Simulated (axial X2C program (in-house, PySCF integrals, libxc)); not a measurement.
## Relativistic diatomic calculation for RhSe

System: RhSe, single determinant with M_S = 3/2 and |Λ| = 0.
Method: TPSSh, spin-free X2C-1e, Rh dyall-cv3z, Se dyall-cv3z (cores contracted) (axial X2C program (in-house, PySCF integrals, libxc)).

## The input
```
{"zs": [45, 34], "q": 0, "bas": ["dyall-cv3z", "dyall-cv3z"], "levels": ["PBE0", "HF", "TPSSh"], "cc": true, "r0": 2.17, "thr": -2.0, "nmax": 90, "npts": 10, "nst": 2, "ntry": 6}
```

The line is the task of a batch: nuclear charges, charge, bases, the levels to run, a first guess of the distance and further settings. This report covers TPSSh without spin-orbit coupling. The log is that of the reference distance 2.192 Å.

Hardware: 1 CPU thread, shared host.

The run was one of a batch that the task file lists, launched with:
```bash
python <driver script> task.json out
```

## Log
```
spin-free X2C-1e  TPSSh
basis functions 252  fitting functions 1260  grid points 5800
iter        total energy     max residual
   1      -7213.436207088     1.27e-01
   2      -7213.437520545     6.79e-03
   3      -7213.432566747     1.44e-02
   4      -7213.432872130     1.41e-02
   5      -7213.437971110     4.61e-04
   6      -7213.437974719     3.10e-04
   7      -7213.437976908     1.87e-04
   8      -7213.437977987     3.47e-05
   9      -7213.437978055     3.69e-05
  10      -7213.437978093     3.64e-06
  11      -7213.437978094     2.07e-06
converged
one-electron -10714.34873086  Coulomb 3359.97820528  exact exchange -22.43152416  xc functional -205.99775897  nuclear repulsion 369.36183061
```

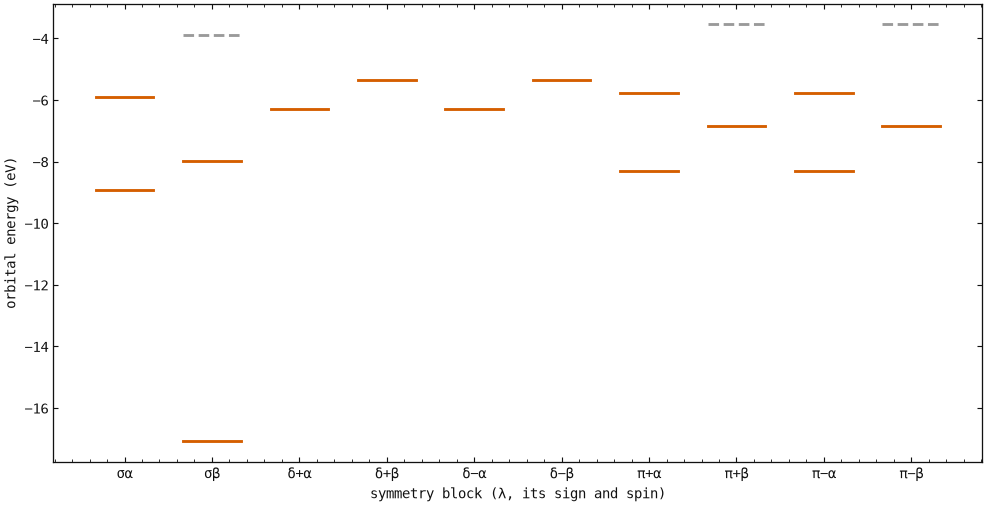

**Figure 1.** Orbital energies near the frontier at 2.19 Å, filled (solid) and empty (dashed); a label such as π−α means λ = −1 and α spin. The highest filled orbital (δ+β; 100 % Rh d) lies at −5.33 eV, the lowest empty one (σβ; 48 % Rh d, 30 % Rh s) at −3.88 eV.

## Outcome

```
                    quantity                                        value
                     outcome  not converged in a step after the SCF shown
largest ⟨S²⟩ along the curve                                         3.76
                   wall time                                        6.9 s
```

## Diagnosis

The SCF whose log is shown converged, but a later step did not. The run therefore gave no full result.
